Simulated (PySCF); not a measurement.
**Run report: C3H6B2Cl2O2, excited-state calculation**

The run: excited-state calculation of C3H6B2Cl2O2. Method and program: TDDFT PBE0/def2-SVPD, vertical, gas phase, core orbitals frozen in the response (PySCF 2.14.0).

The geometry comes from this level: GFN2-xTB.

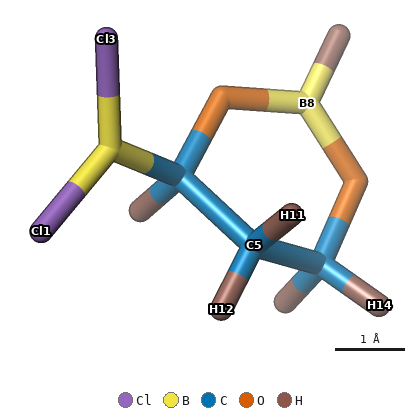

**Figure 1.** The structure as given in the input (stick view, seen at a tilt; atoms are numbered from 1 in the order of the input).

### Input file
```
{"job": {"kind": "uv", "xc": "PBE0", "basis": "def2-SVPD", "nstates": 6, "ntriplets": 2}, "charge": 0, "multiplicity": 1}
Cl     2.432031    -2.360931     0.725239
B      2.099279    -0.682366     0.588050
Cl     3.372055     0.425873     0.401482
C      0.564056    -0.193434     0.616162
C     -0.228391    -0.722823    -0.598556
C     -1.642022    -0.143766    -0.558794
O     -1.622388     1.264521    -0.455276
B     -0.575624     1.875395     0.138617
O      0.485013     1.229122     0.674354
H      0.068196    -0.582361     1.521905
H      0.264280    -0.386943    -1.513566
H     -0.256530    -1.811365    -0.583090
H     -2.195900    -0.551263     0.296820
H     -2.184381    -0.392286    -1.477473
H     -0.584089     3.040616     0.202214
```

The first line tells a small driver script what to run in PySCF; the rest is the geometry in Å.

Command:
```bash
OMP_NUM_THREADS=1 python <driver script> task.json out
```

### What the program printed
```
coarse grid: 14576 points
cycle   1  E = -1237.2386401417  dE =  1.361e+00  |g| = 7.317e-01  |ddm| = 6.459e+00
cycle   2  E = -1237.1258815832  dE =  1.128e-01  |g| = 1.072e+00  |ddm| = 2.411e+00
cycle   3  E = -1237.3439591042  dE = -2.181e-01  |g| = 7.456e-02  |ddm| = 1.359e+00
cycle   4  E = -1237.3449865310  dE = -1.027e-03  |g| = 2.809e-02  |ddm| = 1.592e-01
cycle   5  E = -1237.3451622184  dE = -1.757e-04  |g| = 8.815e-03  |ddm| = 6.065e-02
cycle   6  E = -1237.3451794515  dE = -1.723e-05  |g| = 2.003e-03  |ddm| = 1.830e-02
cycle   7  E = -1237.3451801858  dE = -7.344e-07  |g| = 7.199e-04  |ddm| = 3.028e-03
final grid: 134184 points
cycle   8  E = -1237.4924862437  dE = -4.547e-05  |g| = 1.065e-02  |ddm| = 1.532e-01
cycle   9  E = -1237.4924637243  dE =  2.252e-05  |g| = 1.535e-02  |ddm| = 3.560e-02
cycle  10  E = -1237.4925090211  dE = -4.530e-05  |g| = 9.633e-04  |ddm| = 2.035e-02
cycle  11  E = -1237.4925092385  dE = -2.174e-07  |g| = 2.340e-04  |ddm| = 1.964e-03
cycle  12  E = -1237.4925092498  dE = -1.135e-08  |g| = 7.071e-05  |ddm| = 5.072e-04
cycle  13  E = -1237.4925092508  dE = -9.645e-10  |g| = 3.376e-05  |ddm| = 1.506e-04
cycle  14  E = -1237.4925092510  dE = -2.078e-10  |g| = 9.136e-06  |ddm| = 4.678e-05
```

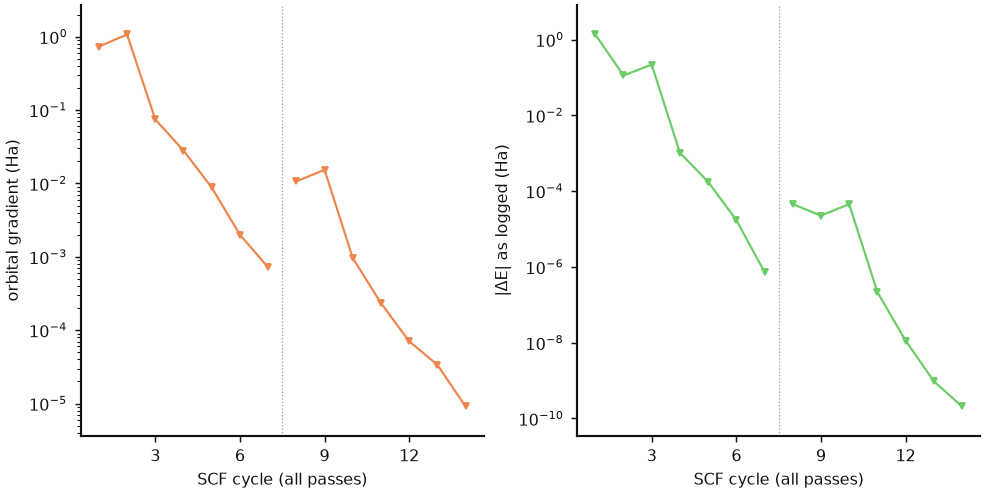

**Figure 2.** Convergence of the self-consistent field: orbital gradient and size of the energy change against the SCF cycle. The dotted line marks the change from a coarse to the final integration grid. The first 7 cycles use a coarse grid, the final grid takes over at cycle 8, and the field converges after 14 cycles in all.

```
converged SCF energy = -1237.4925092510

Static polarisability (au): isotropic 91.865, principal 71.101 99.865 104.629

Singlet excitations
state   eV       nm        f      main configurations
  1   5.4613    227.0   0.00351   H->L 0.90
  2   5.9830    207.2   0.00363   H-2->L 0.56, H-1->L 0.22, H-3->L 0.17
  3   6.1460    201.7   0.03320   H-1->L 0.70, H-2->L 0.23
  4   6.5848    188.3   0.01428   H-3->L 0.64, H-6->L 0.15, H-2->L 0.14
  5   6.9641    178.0   0.00227   H-4->L 0.46, H-6->L 0.40
  6   6.9997    177.1   0.00501   H-4->L 0.50, H-6->L 0.39, H-3->L 0.09

Triplet excitations (Tamm-Dancoff, eV): 5.0305 5.7952
```

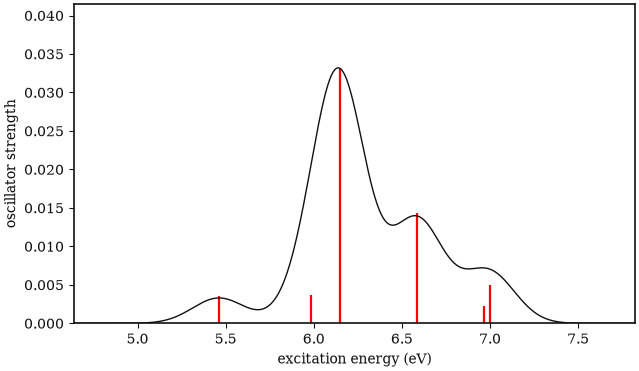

**Figure 3.** Computed excitations as sticks (degenerate states added up, dark ones marked on the axis), with a Gaussian envelope of 0.35 eV full width at half maximum, scaled to the tallest. Of the 6 states the lowest lies at 5.46 eV (f = 0.004); the strongest line is at 6.15 eV, or 202 nm (f = 0.033).

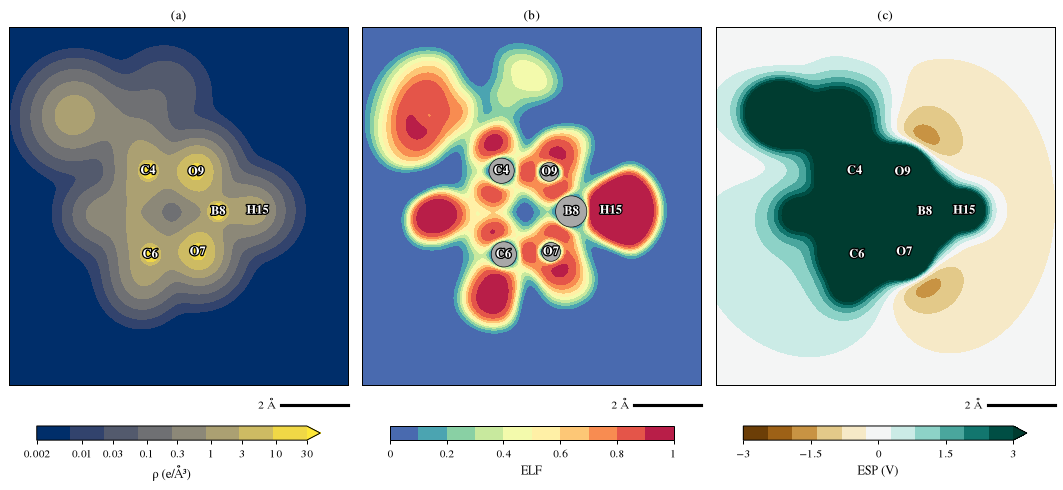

**Figure 4.** (a) electron density; (b) ELF; (c) molecular electrostatic potential on the plane of atoms C4, O9 and B8. Grey discs, where drawn, cover atomic cores. The section cuts through C, O, B and H sites. C–O (1.41 Å): ρ at the midpoint is about 2 e/Å³, with its minimum of 1.7 e/Å³ about 0.5 Å from C; the ELF peaks at about 0.90 between the atoms, which marks a polar covalent bond.

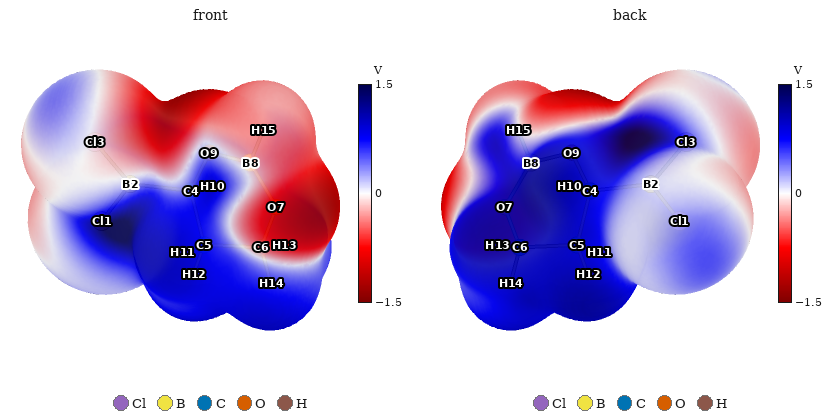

**Figure 5.** The molecular electrostatic potential painted on the density surface at 0.002 e/bohr³, seen at a tilt and from behind; the colour scale runs from red (negative) to blue (positive). Its dipole moment is 2.62 D.

### Summary

```json
{"quantity": "outcome", "value": "converged"}
{"quantity": "total energy", "value": "−1237.492509 hartree"}
{"quantity": "HOMO", "value": "−8.42 eV"}
{"quantity": "LUMO", "value": "−1.58 eV"}
{"quantity": "dipole moment", "value": "2.62 D"}
{"quantity": "mean polarisability", "value": "91.86 a.u."}
{"quantity": "lowest singlet excitation", "value": "5.46 eV"}
{"quantity": "hardware", "value": "1 CPU thread, shared host"}
{"quantity": "wall time", "value": "38 s"}
{"quantity": "peak memory", "value": "0.98 GiB"}
```

Hardware used: one thread of Intel Xeon 6975P-C. The machine was shared with other jobs.
